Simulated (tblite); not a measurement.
# Run report: C2H6Cl2Si2, property calculation

- system: C2H6Cl2Si2, multiplicity 3
- method: GFN2-xTB, U-SCC (tblite 0.8.0)

The geometry is that of the parent species in another charge or spin state. The geometry: force field.

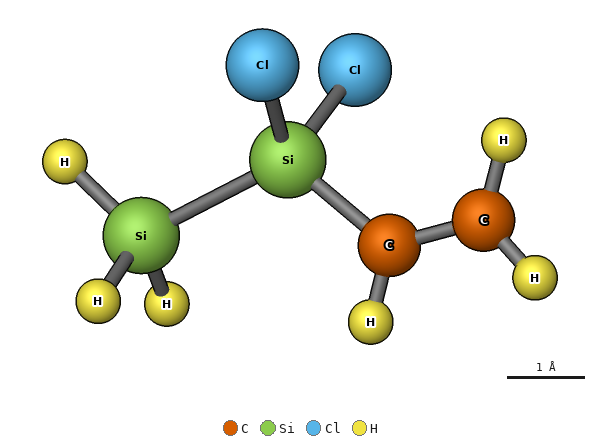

The structure as given in the input (ball-and-stick view, seen at a tilt). Bond lengths as drawn: Cl–Si 2.04 to 2.07 Å, C–C 1.34 Å, C–H 1.04 to 1.09 Å, C–Si 1.82 Å, H–Si 1.44 to 1.52 Å and Si–Si 2.32 Å.

### Input file (script.py)
```python
# GFN2-xTB solvation energies
import json
import numpy as np
from tblite.interface import Calculator
from rdkit import Chem

mol = Chem.MolFromMolFile("molecule.sdf", removeHs=False, sanitize=False)
symbols = [a.GetSymbol() for a in mol.GetAtoms()]
numbers = np.array([a.GetAtomicNum() for a in mol.GetAtoms()])
positions = mol.GetConformer().GetPositions() / 0.529177210903

def energy(solvent=None):
    calc = Calculator("GFN2-xTB", numbers, positions, charge=0, uhf=2)
    calc.set("verbosity", 0)
    calc.set("mixer-damping", 0.2)
    calc.set("guess", 0)  # sad
    calc.add("spin-polarization", 1.0)
    if solvent:
        calc.add("alpb-solvation", solvent)
    return calc.singlepoint()

wfn = energy()
solvents = ["cs2", "aniline", "dmf", "dmso", "thf", "dioxane", "octanol", "hexadecane"]
runs = [energy(s) for s in solvents]
print(f"gas phase: E = {wfn.get('energy'):.8f} Eh, dipole {np.linalg.norm(wfn.get('dipole')) * 2.541746:.3f} D")
print("solvent          dG(solv)/kJ/mol   dipole/D")
for s, x in zip(solvents, runs):
    print(f"{s:<14} {(x.get('energy') - wfn.get('energy')) * 2625.4996:12.4f} {np.linalg.norm(x.get('dipole')) * 2.541746:12.3f}")
out = {k: np.asarray(wfn.get(k)).tolist() for k in ("energy", "gradient", "charges", "dipole", "orbital-energies", "orbital-occupations")}
out.update(symbols=symbols, positions=(positions * 0.529177210903).tolist(), state_energies=[float(x.get("energy")) for x in runs], state_dipoles=[float(np.linalg.norm(x.get("dipole"))) for x in runs])
json.dump(out, open("results.json", "w"))
```

### File molecule.sdf
```

     RDKit          3D

 12 11  0  0  0  0  0  0  0  0999 V2000
   -1.4679   -1.5334    1.3301 C   0  0  0  0  0  0  0  0  0  0  0  0
   -0.8459   -0.9285    0.3037 C   0  0  0  0  0  0  0  0  0  0  0  0
    0.2927    0.4843    0.3783 Si  0  0  0  0  0  4  0  0  0  0  0  0
    1.3069    1.1008   -1.6140 Si  0  0  0  0  0  4  0  0  0  0  0  0
    1.7226   -0.1061    1.7515 Cl  0  0  0  0  0  0  0  0  0  0  0  0
   -0.7490    1.9945    1.2792 Cl  0  0  0  0  0  0  0  0  0  0  0  0
   -2.1596   -2.3239    1.1468 H   0  0  0  0  0  0  0  0  0  0  0  0
   -1.3887   -1.1238    2.3387 H   0  0  0  0  0  0  0  0  0  0  0  0
   -0.9768   -1.3087   -0.6529 H   0  0  0  0  0  0  0  0  0  0  0  0
    2.1747    2.2393   -1.4550 H   0  0  0  0  0  0  0  0  0  0  0  0
    1.9734   -0.0393   -2.2052 H   0  0  0  0  0  0  0  0  0  0  0  0
    0.1947    1.4896   -2.5672 H   0  0  0  0  0  0  0  0  0  0  0  0
  2  1  2  0
  3  2  1  0
  4  3  1  0
  5  3  1  0
  6  3  1  0
  7  1  1  0
  8  1  1  0
  9  2  1  0
 10  4  1  0
 11  4  1  0
 12  4  1  0
M  END
$$$$
```

Run on 1 thread of Arm Neoverse V2, 24 GiB of memory available, shared host.

Run as:
```bash
python script.py
```

### Output
```
gas phase: E = -19.79692695 Eh, dipole 3.345 D
solvent          dG(solv)/kJ/mol   dipole/D
cs2                -29.7927        3.998
aniline            -30.3039        4.311
dmf                -31.0159        4.049
dmso               -31.4137        4.129
thf                -31.2831        3.933
dioxane            -35.1048        4.076
octanol            -29.2703        4.334
hexadecane         -23.2045        3.840
```

### Results in brief

```tsv
quantity	value
outcome	converged
total energy	−19.796927 hartree
basis functions	50
largest force	1.701 eV/Å
dipole moment	3.34 D
peak memory	0.11 GiB
```

### Notes

Settings chosen away from the usual ones: damping; guess; solvent; solvent_model; spinpol.

Cost: the tblite run behind this (12 atoms in its input) took 0.3 s of wall time on one thread of Arm Neoverse V2. The machine was shared with other jobs.
